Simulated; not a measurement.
# How Pb(111) screens a field

Where does the screening charge of Pb(111) sit?

Calculated with an electronic-structure code; plane-wave DFT, LDA, built-in PAW.

### Step 1. The starting structure

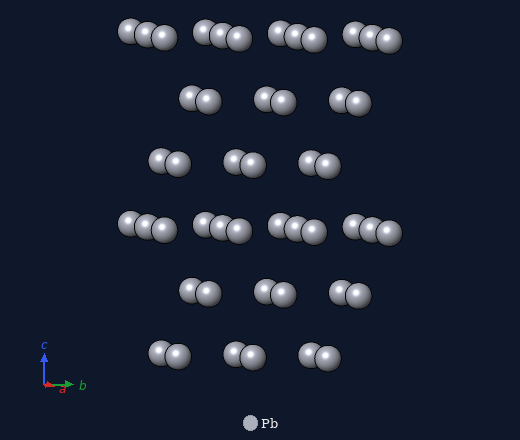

Start, viewed from the side, with the c axis up; lead light grey. 2×3×1 cells are drawn. Some periodic images of atoms are drawn too.

The cell holds 6 atoms: 6 Pb. Cell: a = 3.500 Å, b = 3.500 Å, c = 32.289 Å, α = 90.0°, β = 90.0°, γ = 60.0°. Vacuum lies along c.

### Step 2. Atoms held, field 0

A sawtooth potential applies the field, turning back in the middle of the vacuum. With the dipole correction the typed value is the field outside the slab. The induced dipole is small, so the SCF threshold is tight.

Input file input.yaml:

```yaml
crystal:
  lattice:
    - [3.5001785669, 0.0, 0.0]
    - [1.7500892834, 3.0312435567, 0.0]
    - [0.0, 0.0, 32.2894191624]
  atoms:
    - { symbol: Pb, position: [0.3333333333, 0.3333333333, 0.278729077] }
    - { symbol: Pb, position: [0.6666666667, 0.6666666667, 0.3672374462] }
    - { symbol: Pb, position: [0.0, 0.0, 0.4557458154] }
    - { symbol: Pb, position: [0.3333333333, 0.3333333333, 0.5442541846] }
    - { symbol: Pb, position: [0.6666666667, 0.6666666667, 0.6327625538] }
    - { symbol: Pb, position: [0.0, 0.0, 0.721270923] }
kpoints:
  mp_grid: { grid: [18, 18, 1] }
hamiltonian:
  xc: lda
scf:
  occupations: { method: fermi_dirac, width: 0.1 }
  convergence: { dr2_threshold: 1.0e-10 }
efield:
  axis: 3
  dipole_correction: true
  ramp_position: 0.97
  ramp_width: 0.06
  amplitude: 0
output:
  forces: true
  write_potential: true
  write_density: true
  volumetric_format: npy
```

On the command line:

```bash
> dft run input.yaml --threads 4 --pin off --max-ram 6144MiB --backend cpu --events-out ev --progress --plain --runs-dir out
```

Numbers of over 12 decimals in the logs are rounded to 6 here.

What it wrote:

```text
Engine: dft, x86_64-unknown-linux-gnu
Pseudopotentials: kind: paw
Pseudopotential: Pb, paw, valence charge 14, recommended cutoff 420 eV (normal), Pb.paw
Functional definition: SPW92
  exchange = slater_x
  correlation = pw_c
Crystal: 6 atoms, lattice volume = 342.587 Å³
Basis set: ecut = 420 eV, 6653 PW (Γ)
Bands: 51, of which v1, the nominal top of the filled ones, is band 42 counted from 1 (41 counted from 0)
Symmetry: 6 space group operations
k-points: 37 of 324 (time reversal used)
Non-local potential: Pb, projectors of the file, l = 0: 2, l = 1: 2, l = 2: 2, l = 3: 2
PAW form: soft (Blöchl's): semilocal exchange-correlation on the pseudo side does not see the compensation charge
PAW frozen core: Pb, regenerated for the run's functional, and the local potential with it (the file was generated under x = pbe(κ = 0.804, μ = 0.219515), c = pbe(β = 0.066725))
PAW one-centre angular grid: Pb, 590 points (default); XC on 64 Gauss nodes
Initial density: superposition of atomic densities (neutral atoms: chi_scale 0, normalization atom), corrected by the library's trained network
Initial wavefunctions: pseudopotential atomic-orbital guess
Functional: x = slater, c = lda
SCF iter   1: F=—  HF=-69613.529021 eV  |F-HF|=—  |Δ(HF+E_count)|=         —  Δρ=3.74e-3  dr2=1.72e-1  ethr=1.77e-3  p=0.000 e·Å  D=1.52e-13 V/Å  ΔV_dip=-0.00 eV  dr2_dipole=2.46e-7  V_vac-E_F(+/−)=4.09/4.09 eV  ⟨swp⟩=9.3  Hψ=7989  notcnv=0
efield: sawtooth ramp at fractional position 0.9700 (set: `efield.ramp_position`, or a place that a band, a saddle search or an elastic batch's reference lends), width 0.0600; the density the first Hamiltonian is built on has a dipole p = 0.000 e·Å; the dipole correction subtracts the counter field D = 1.52e-13 V/Å, which shifts the + side's vacuum level by -0.00 eV against the − side's; the planar-averaged density in the ramp window peaks in size at 1.7e-5 e/Å³
preconditioner: auto → LDOS  [metal: Δε(μ)=0.020 eV  Ē_g=15.819 eV  σ=0.100 eV  W_gap=0.05  n_scr=64 (ndim 8)  ℏωp=18.4 eV  f_vac=0.436  D(μ)=3.60/eV (n_scr^D=14)  β→1.0]
SCF iter   2: F=—  HF=-69613.519516 eV  |F-HF|=—  |Δ(HF+E_count)|=   9.51e-3  Δρ=1.75e-3  dr2=9.82e-3  ethr=2.05e-4  p=0.000 e·Å  D=9.52e-6 V/Å  ΔV_dip=-0.00 eV  dr2_dipole=4.39e-7  V_vac-E_F(+/−)=4.07/4.07 eV  ⟨swp⟩=2.9  Hψ=3908  notcnv=0  defer=26
SCF iter   3: F=—  HF=-69613.515838 eV  |F-HF|=—  |Δ(HF+E_count)|=   3.68e-3  Δρ=5.56e-4  dr2=2.24e-3  ethr=1.17e-5  p=0.000 e·Å  D=1.07e-6 V/Å  ΔV_dip=-0.00 eV  dr2_dipole=1.63e-8  V_vac-E_F(+/−)=4.07/4.07 eV  ⟨swp⟩=2.0  Hψ=3454  notcnv=0  defer=26
SCF iter   4: F=—  HF=-69613.515505 eV  |F-HF|=—  |Δ(HF+E_count)|=   3.33e-4  Δρ=1.28e-4  dr2=8.30e-5  ethr=2.66e-6  p=-0.000 e·Å  D=-2.39e-7 V/Å  ΔV_dip=0.00 eV  dr2_dipole=3.54e-10  V_vac-E_F(+/−)=4.07/4.07 eV  ⟨swp⟩=2.5  Hψ=3478  notcnv=0  defer=26
SCF iter   5: F=—  HF=-69613.515488 eV  |F-HF|=—  |Δ(HF+E_count)|=   1.72e-5  Δρ=2.14e-5  dr2=2.86e-6  ethr=9.89e-8  p=-0.000 e·Å  D=-2.17e-7 V/Å  ΔV_dip=0.00 eV  dr2_dipole=3.06e-11  V_vac-E_F(+/−)=4.07/4.07 eV  ⟨swp⟩=2.7  Hψ=3509  notcnv=0  defer=26
SCF iter   6: F=—  HF=-69613.515628 eV  |F-HF|=—  |Δ(HF+E_count)|=   1.40e-4  Δρ=5.27e-6  dr2=1.62e-7  ethr=3.40e-9  p=-0.000 e·Å  D=-6.28e-8 V/Å  ΔV_dip=0.00 eV  dr2_dipole=6.97e-15  V_vac-E_F(+/−)=4.07/4.07 eV  ⟨swp⟩=2.2  Hψ=2382  notcnv=0  defer=20
SCF iter   7: F=—  HF=-69613.515628 eV  |F-HF|=—  |Δ(HF+E_count)|=   3.82e-8  Δρ=1.92e-6  dr2=2.52e-8  ethr=1.93e-10  p=-0.000 e·Å  D=-2.21e-8 V/Å  ΔV_dip=0.00 eV  dr2_dipole=1.11e-14  V_vac-E_F(+/−)=4.07/4.07 eV  ⟨swp⟩=2.2  Hψ=3541  notcnv=0  defer=20
SCF iter   8: F=—  HF=-69613.515628 eV  |F-HF|=—  |Δ(HF+E_count)|=   4.28e-9  Δρ=2.78e-7  dr2=6.27e-10  ethr=3.00e-11  p=-0.000 e·Å  D=-4.75e-9 V/Å  ΔV_dip=0.00 eV  dr2_dipole=3.02e-13  V_vac-E_F(+/−)=4.07/4.07 eV  ⟨swp⟩=2.1  Hψ=3409  notcnv=0  defer=20
SCF iter   9: F=-69613.515628 eV  HF=-69613.515628 eV  |F-HF|=0.00e0  |Δ(HF+E_count)|=  5.82e-11  Δρ=8.17e-8  dr2=2.72e-11  ethr=1.00e-12  p=-0.000 e·Å  D=-1.65e-9 V/Å  ΔV_dip=0.00 eV  dr2_dipole=3.19e-15  V_vac-E_F(+/−)=4.07/4.07 eV  ⟨swp⟩=11.6  Hψ=12333  notcnv=0
SCF 1 converged in 9 iterations: F = -69613.515628 eV  dr2 = 2.72e-11
  greatest PAW one-centre occupation: 0.979 electrons in one spin orbital (limit 2), on the Pb atom at site 5 (counted from 0), in its partial waves of l = 2
WARN: The output density's exchange-correlation potential varies sharply where the density is thin. Do not read a vacuum level from v_tot or v_xc, or from such a field of the output density. On a cell that repeats whose density bears no net charge and no dipole along the vacuum's axis use v_es (v_loc + v_h of the components); under efield.dipole_correction with no amplitude use v_es + v_field, which holds any externa [...]
SCF converged after 9 iterations
Free energy (F): -69613.515628 eV
Harris-Foulkes:  -69613.515628 eV  (|F-HF|=0.00e0)
Internal energy: -69613.401551 eV  (E = F + TS)
E sigma→0 (E₀):  -69613.458589 eV
Entropy (-TS):   -0.114077 eV (-19.013 meV/atom)
Fermi energy:    3.736391 eV
Dipole field:    D = -0.000000 V/Å  (p = -0.000000 e·Å, saw-weighted, corrected)
Work function:   Φ+ = 4.0750 eV   Φ− = 4.0750 eV
Levels:          The Fermi level and band energies are counted from a zero that moves with the ramp; work functions are not
--- Per-component energies (eV) ---
  E_band       = -821.301964
  E_kinetic    = 1735.422820
  E_local      = -79001.153769  (includes V_loc(G=0)·N_el)
  E_nonlocal   = 2121.603091
  E_hartree    = 38570.670627
  E_xc         = -1314.242711
  E_vxc        = -800.337614  (∫ρ·V_xc dr)
  E_paw        = -60614.219361  (= ΣΔE_a)
  E_vpaw       = -2018.178495  (= ΣTr[D̂ρ^β])
  E_aug_tail   = 0.000281  (compensation charges beyond the density's cutoff)
  E_efield     = 0.000000  (sawtooth field / dipole correction)
  E_vefield    = 0.000000  (∫n·V_field dr)
  E_ewald      = 28888.983752
  E_core_change = -0.466282  (= ΣΔE_core)
  E_smearing   = -0.114077  (= −TS)
  E_closure    = 0.000000  (closes the sum)
  Σ components = -69613.515628   (vs F -69613.515628, Δ=0.00e0)
--- Forces (eV/Å), atoms counted from 1 ---
  atom   1  Pb     0.00000000     0.00000000     0.32782099
  atom   2  Pb    -0.00000000    -0.00000000    -0.23828015
  atom   3  Pb     0.00000000     0.00000000     0.02104123
  atom   4  Pb     0.00000000    -0.00000000    -0.02104122
  atom   5  Pb     0.00000000     0.00000000     0.23828016
  atom   6  Pb    -0.00000000     0.00000000    -0.32782100
  max |Σ_I F_I| component: 2.21e-8 eV/Å
--- Band table (eV; the first three rows and the last of 37) ---
  k-point 0: bands = [... 38 lower, 2.7623, 4.5839, 6.3607, 7.4423, 7.7351, 8.6177, 8.8679, 9.3127, ... 5 higher]
  k-point 1: bands = [... 38 lower, 2.8067, 4.6174, 6.3873, 7.4805, 7.7762, 8.6317, 8.6612, 8.8779, ... 5 higher]
  k-point 2: bands = [... 38 lower, 2.9338, 4.7024, 6.4238, 7.3113, 7.4957, 7.7145, 7.8372, 8.1596, ... 5 higher]
  k-point 36: bands = [... 38 lower, 1.2951, 1.7535, 1.7535, 1.9394, 2.5466, 2.6825, 2.6825, 3.3372, ... 5 higher]
```

Run time: 16 s. Hardware: 4 threads of Intel Xeon Platinum 8488C (Sapphire Rapids), shared host; peak memory 0.92 GiB.

In the SCF lines HF is the Harris–Foulkes energy and dr2 the Hartree energy of the density residual, in eV; the loop may stop once dr2 is under the threshold and the program's other checks hold. Hψ counts applications of the Hamiltonian.

This step gave:

* energy at zero smearing: -69613.4586 eV
* work function, upper face: 4.075 eV
* dipole along the normal: -1.13e-7 e·Å

Running mean over 2.858 Å of the planar mean; the ramp of the sawtooth is left out. The electron's electrostatic potential energy less the Fermi level by z:

```
z (Å)  electron's electrostatic potential energy less the Fermi level (eV)
    4                                                                 4.07
    6                                                                 3.92
    8                                                                -2.92
   10                                                                -5.21
   12                                                                -5.24
   14                                                                -5.27
   16                                                                -5.28
   18                                                                -5.28
   20                                                                -5.25
   22                                                                -5.21
   24                                                                -4.11
   26                                                                 3.77
   28                                                                 4.07
```

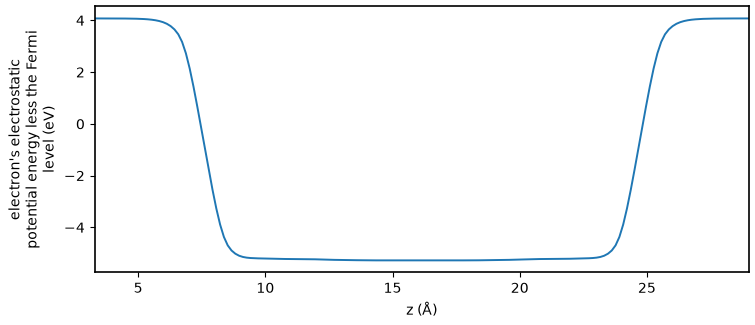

Electron's electrostatic potential energy less the Fermi level, plotted against z.

Force by atom:

```
atom  x (eV/Å)  y (eV/Å)  z (eV/Å)   size
 Pb1     0.000     0.000     0.328  0.328
 Pb2     0.000     0.000    -0.238  0.238
 Pb3     0.000     0.000     0.021  0.021
 Pb4     0.000     0.000    -0.021  0.021
 Pb5     0.000     0.000     0.238  0.238
 Pb6     0.000     0.000    -0.328  0.328
```

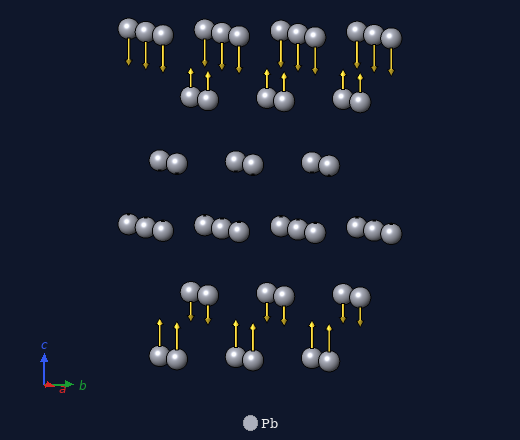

Force as arrows, the longest 0.328 eV/Å. 2×3×1 cells are drawn. Some periodic images of atoms are drawn too.

The work function of the upper face is 4.07 eV.

### Step 3. Single point, field 0.05 V/Å

Edit input.yaml of step 2 so:

```diff
@@ -24,3 +24,3 @@
   ramp_width: 0.06
-  amplitude: 0
+  amplitude: 0.05
 output:
```

What it wrote:

```text
[...]
Crystal: 6 atoms, lattice volume = 342.587 Å³
Basis set: ecut = 420 eV, 6653 PW (Γ)
Bands: 51, of which v1, the nominal top of the filled ones, is band 42 counted from 1 (41 counted from 0)
Symmetry: 6 space group operations
k-points: 37 of 324 (time reversal used)
[...]
iter 1 solved again at ethr=1.44e-3 eV; its pass at ethr=3.10e-3 eV (dr2=1.21e0 eV) is discarded
[...]
k-point 0: bands = [... 38 lower, 2.7621, 4.5835, 6.3580, 7.4112, 7.7479, 8.5998, 8.8908, 9.3125, ... 5 higher]
  k-point 1: bands = [... 38 lower, 2.8065, 4.6170, 6.3847, 7.4499, 7.7883, 8.6190, 8.6552, 8.9002, ... 5 higher]
  k-point 2: bands = [... 38 lower, 2.9336, 4.7021, 6.4218, 7.3111, 7.4783, 7.7023, 7.8463, 8.1576, ... 5 higher]
  k-point 36: bands = [... 38 lower, 1.2949, 1.7533, 1.7533, 1.9392, 2.5465, 2.6823, 2.6824, 3.3370, ... 5 higher]
[key lines of the parts left out:]
SCF converged after 10 iterations
Free energy (F): -69613.516935 eV
Fermi energy:    3.736203 eV
Dipole field:    D = 0.027606 V/Å  (p = 0.052265 e·Å, saw-weighted, corrected)
```

It took 18 s on 4 threads; peak memory 0.9 GiB.

The dipole is 0.0523 e·Å.

### Step 4. Single point, field -0.05 V/Å

Edit input.yaml of step 3 so:

```diff
@@ -24,3 +24,3 @@
   ramp_width: 0.06
-  amplitude: 0.05
+  amplitude: -0.05
 output:
```

What it wrote:

```text
[...]
Crystal: 6 atoms, lattice volume = 342.587 Å³
Basis set: ecut = 420 eV, 6653 PW (Γ)
Bands: 51, of which v1, the nominal top of the filled ones, is band 42 counted from 1 (41 counted from 0)
Symmetry: 6 space group operations
k-points: 37 of 324 (time reversal used)
[...]
k-point 0: bands = [... 38 lower, 2.7621, 4.5835, 6.3580, 7.4112, 7.7479, 8.5998, 8.8908, 9.3125, ... 5 higher]
  k-point 1: bands = [... 38 lower, 2.8065, 4.6170, 6.3847, 7.4499, 7.7883, 8.6190, 8.6552, 8.9002, ... 5 higher]
  k-point 2: bands = [... 38 lower, 2.9336, 4.7021, 6.4218, 7.3111, 7.4783, 7.7023, 7.8463, 8.1576, ... 5 higher]
  k-point 36: bands = [... 38 lower, 1.2949, 1.7533, 1.7533, 1.9392, 2.5465, 2.6823, 2.6824, 3.3370, ... 5 higher]
[key lines of the parts left out:]
SCF converged after 10 iterations
Free energy (F): -69613.516935 eV
Fermi energy:    3.736203 eV
Dipole field:    D = -0.027606 V/Å  (p = -0.052265 e·Å, saw-weighted, corrected)
```

Elapsed: 17 s, on 4 threads; peak memory 0.87 GiB; 66 s of CPU time.

The dipole is -0.0523 e·Å.

### Step 5. Single point, field 0.1 V/Å

Edit input.yaml of step 4 so:

```diff
@@ -24,3 +24,3 @@
   ramp_width: 0.06
-  amplitude: -0.05
+  amplitude: 0.1
 output:
```

What it wrote:

```text
[...]
Crystal: 6 atoms, lattice volume = 342.587 Å³
Basis set: ecut = 420 eV, 6653 PW (Γ)
Bands: 51, of which v1, the nominal top of the filled ones, is band 42 counted from 1 (41 counted from 0)
Symmetry: 6 space group operations
k-points: 37 of 324 (time reversal used)
[...]
k-point 0: bands = [... 38 lower, 2.7615, 4.5824, 6.3497, 7.3328, 7.7711, 8.5624, 8.9437, 9.3120, ... 5 higher]
  k-point 1: bands = [... 38 lower, 2.8058, 4.6159, 6.3769, 7.3722, 7.8104, 8.5846, 8.6507, 8.9385, ... 5 higher]
  k-point 2: bands = [... 38 lower, 2.9330, 4.7011, 6.4159, 7.3103, 7.4253, 7.6805, 7.8610, 8.1517, ... 5 higher]
  k-point 36: bands = [... 38 lower, 1.2943, 1.7528, 1.7528, 1.9387, 2.5459, 2.6816, 2.6819, 3.3365, ... 5 higher]
[key lines of the parts left out:]
SCF converged after 10 iterations
Free energy (F): -69613.520854 eV
Fermi energy:    3.735647 eV
Dipole field:    D = 0.055214 V/Å  (p = 0.104535 e·Å, saw-weighted, corrected)
```

Elapsed: 18 s, on 4 threads; peak memory 0.88 GiB; 70 s of CPU time.

The dipole is 0.105 e·Å.

### Step 6. Single point, field -0.1 V/Å

Edit input.yaml of step 5 so:

```diff
@@ -24,3 +24,3 @@
   ramp_width: 0.06
-  amplitude: 0.1
+  amplitude: -0.1
 output:
```

What it wrote:

```text
[...]
Crystal: 6 atoms, lattice volume = 342.587 Å³
Basis set: ecut = 420 eV, 6653 PW (Γ)
Bands: 51, of which v1, the nominal top of the filled ones, is band 42 counted from 1 (41 counted from 0)
Symmetry: 6 space group operations
k-points: 37 of 324 (time reversal used)
[...]
k-point 0: bands = [... 38 lower, 2.7615, 4.5824, 6.3497, 7.3328, 7.7711, 8.5624, 8.9437, 9.3120, ... 5 higher]
  k-point 1: bands = [... 38 lower, 2.8058, 4.6159, 6.3769, 7.3722, 7.8104, 8.5846, 8.6507, 8.9385, ... 5 higher]
  k-point 2: bands = [... 38 lower, 2.9330, 4.7011, 6.4159, 7.3103, 7.4253, 7.6805, 7.8610, 8.1517, ... 5 higher]
  k-point 36: bands = [... 38 lower, 1.2943, 1.7528, 1.7528, 1.9387, 2.5459, 2.6816, 2.6819, 3.3365, ... 5 higher]
[key lines of the parts left out:]
SCF converged after 10 iterations
Free energy (F): -69613.520854 eV
Fermi energy:    3.735647 eV
Dipole field:    D = -0.055214 V/Å  (p = -0.104535 e·Å, saw-weighted, corrected)
```

It took 17 s on 4 threads; peak memory 0.91 GiB; 67 s of CPU time.

The dipole is -0.105 e·Å.

### Step 7. Atoms held, field 0.2 V/Å

Edit input.yaml of step 6 so:

```diff
@@ -24,3 +24,3 @@
   ramp_width: 0.06
-  amplitude: -0.1
+  amplitude: 0.2
 output:
```

What it wrote:

```text
[...]
Crystal: 6 atoms, lattice volume = 342.587 Å³
Basis set: ecut = 420 eV, 6653 PW (Γ)
Bands: 51, of which v1, the nominal top of the filled ones, is band 42 counted from 1 (41 counted from 0)
Symmetry: 6 space group operations
k-points: 37 of 324 (time reversal used)
[...]
k-point 0: bands = [... 38 lower, 2.7590, 4.5779, 6.3126, 7.1069, 7.7787, 8.5033, 9.0670, 9.3097, ... 5 higher]
  k-point 1: bands = [... 38 lower, 2.8033, 4.6115, 6.3417, 7.1467, 7.8161, 8.5248, 8.6469, 8.9393, ... 5 higher]
  k-point 2: bands = [... 38 lower, 2.9305, 4.6969, 6.3894, 7.2282, 7.3097, 7.6491, 7.8606, 8.1311, ... 5 higher]
  k-point 36: bands = [... 38 lower, 1.2921, 1.7506, 1.7506, 1.9365, 2.5438, 2.6793, 2.6799, 3.3343, ... 5 higher]
[key lines of the parts left out:]
SCF converged after 10 iterations
Free energy (F): -69613.536536 eV
Fermi energy:    3.733411 eV
Dipole field:    D = 0.110450 V/Å  (p = 0.209110 e·Å, saw-weighted, corrected)
```

Run time: 17 s. Hardware: 4 threads; peak memory 0.91 GiB; 66 s of CPU time.

The dipole is 0.209 e·Å.

### Step 8. Atoms held, field -0.2 V/Å

Edit input.yaml of step 7 so:

```diff
@@ -24,3 +24,3 @@
   ramp_width: 0.06
-  amplitude: 0.2
+  amplitude: -0.2
 output:
```

What it wrote:

```text
[...]
Crystal: 6 atoms, lattice volume = 342.587 Å³
Basis set: ecut = 420 eV, 6653 PW (Γ)
Bands: 51, of which v1, the nominal top of the filled ones, is band 42 counted from 1 (41 counted from 0)
Symmetry: 6 space group operations
k-points: 37 of 324 (time reversal used)
[...]
k-point 0: bands = [... 38 lower, 2.7590, 4.5779, 6.3126, 7.1069, 7.7787, 8.5033, 9.0670, 9.3097, ... 5 higher]
  k-point 1: bands = [... 38 lower, 2.8033, 4.6115, 6.3417, 7.1467, 7.8161, 8.5248, 8.6469, 8.9393, ... 5 higher]
  k-point 2: bands = [... 38 lower, 2.9305, 4.6969, 6.3894, 7.2282, 7.3097, 7.6491, 7.8606, 8.1311, ... 5 higher]
  k-point 36: bands = [... 38 lower, 1.2921, 1.7506, 1.7506, 1.9365, 2.5438, 2.6793, 2.6799, 3.3343, ... 5 higher]
[key lines of the parts left out:]
SCF converged after 10 iterations
Free energy (F): -69613.536536 eV
Fermi energy:    3.733411 eV
Dipole field:    D = -0.110450 V/Å  (p = -0.209109 e·Å, saw-weighted, corrected)
```

Wall time 23 s (4 threads); peak memory 0.92 GiB.

The dipole is -0.209 e·Å.

(Continued in part 2 of 2.)

[Logs are printed without paths, hosts, clocks, repeated set-up lines and the standing remarks that a program may print on its own settings, such as how far it seeks lower states.]

[Hosts, paths, dates, database ids (printed as entryN), source tags and the programs' standing remarks are cut or masked in the printed files.]

[Maps of the electrostatic potential energy from the program leave out the sawtooth potential of an applied field or a dipole correction, so their vacuum need not be flat; planar profiles and work functions include it.]
